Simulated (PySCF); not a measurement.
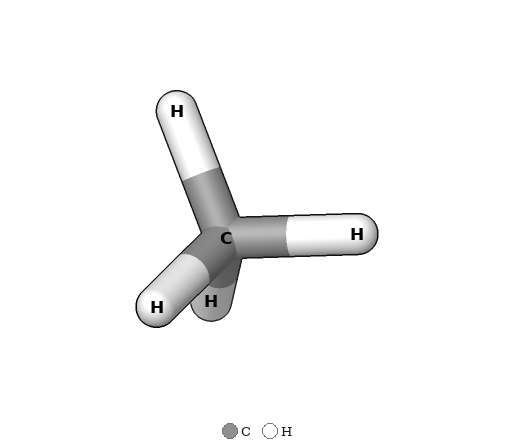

Simulated data, not a measurement (program: PySCF).

Rendered structure (stick style).

Q: Give the formula.

A: CH₄, 5 atoms: 1 carbon and 4 hydrogen.

Q: Which point group does it belong to?

A: Td.

Timing: the PBE0-D4/def2-TZVP relaxation behind this (5 atoms in its input) took 3.4 s of wall time on 4 threads of Arm Neoverse V1. The host was shared, so the time is rough.
